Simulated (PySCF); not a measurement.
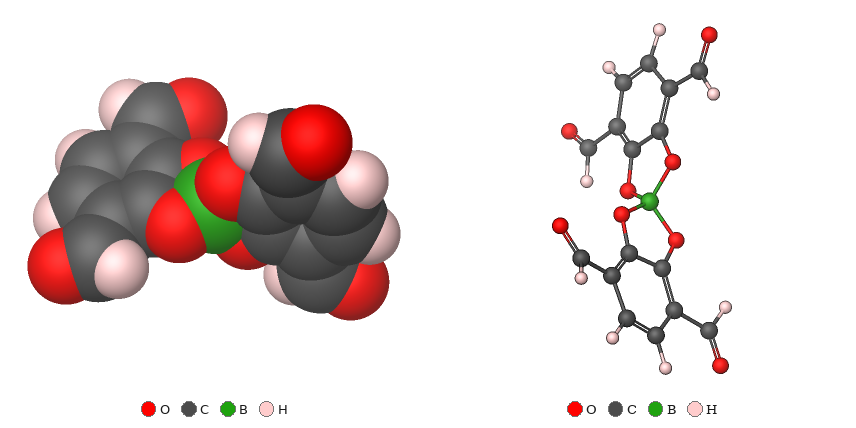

The same structure drawn twice, from different directions.

The species has charge −1 and is a spin singlet. Geometry: a frame of a GFN2-xTB molecular-dynamics simulation, not a minimum.

### Give the formula.

C₁₆H₈BO₈⁻, 33 atoms: 16 carbon, 8 hydrogen, 1 boron and 8 oxygen.

### Describe its rings.

Independent rings (smallest set): 2 of 5 members, 2 of 6 members, 2 of them aromatic.

The run behind this (33 atoms in its input) took 43 s of wall time on one thread of Arm Neoverse V1, with a peak memory of 0.62 GiB. The host was shared with other jobs.
